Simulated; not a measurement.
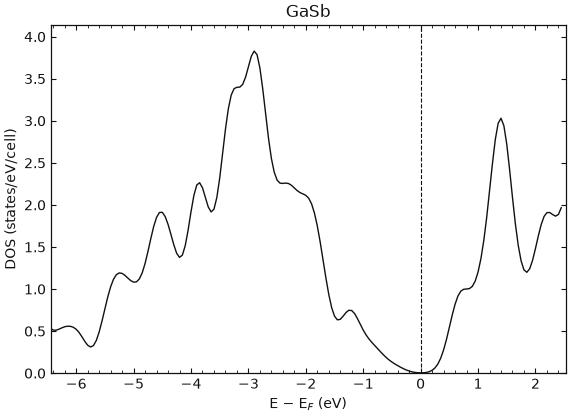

Density of states. Energies are counted from the Fermi level. The curve is built from the levels of the k mesh with Gaussians 0.4 eV wide, which also blur the band edges.

This input was run:

```
crystal:
  lattice:
    - [4.2155478448, 0.0, 0.0]
    - [-2.1077739224, 3.6507715245, 0.0]
    - [0.0, 0.0, 7.1859386799]
  atoms:
    - { symbol: Ga, position: [0.3333333333, 0.6666666667, 0.00294873] }
    - { symbol: Ga, position: [0.6666666667, 0.3333333333, 0.50294873] }
    - { symbol: Sb, position: [0.3333333333, 0.6666666667, 0.37205127] }
    - { symbol: Sb, position: [0.6666666667, 0.3333333333, 0.87205127] }
kpoints:
  mp_grid: { grid: [6, 6, 4] }
  band_path:
    path:
      - [0.0, 0.0, 0.0]
      - [0.5, 0.0, 0.0]
      - [0.3333333333, 0.3333333333, 0.0]
      - [0.0, 0.0, 0.5]
      - [0.5, 0.0, 0.5]
      - [0.3333333333, 0.3333333333, 0.5]
    npoints: 1
hamiltonian:
  xc: hse06
scf:
  occupations: { method: fermi_dirac, width: 0.02 }
  n_extra_bands: 5
output:
  forces: true
  stress: true
  eigenvalues: true
```

Command:
```bash
dft run input.yaml --threads 4 --pin off --max-ram 4608MiB --backend cpu --events-out ev --progress --plain --runs-dir out
```

> Metal or insulator, going by the density of states?

There is a gap; over the k points computed it is 0.87 eV (direct among those points).

> Where is the tallest peak of the filled states in the window?

Within the window shown, the tallest peak of the filled states lies 2.5 eV under the valence-band top, at about 3.8 states per eV and cell.

Spin-orbit coupling is left out, which matters for Sb.

The HSE06 single point behind this (4 atoms in its input) took 5.2 min of wall time on 4 threads of Intel Xeon at 2.5 GHz (Skylake/Cascade Lake). The host was shared with other jobs. The program was a development build.
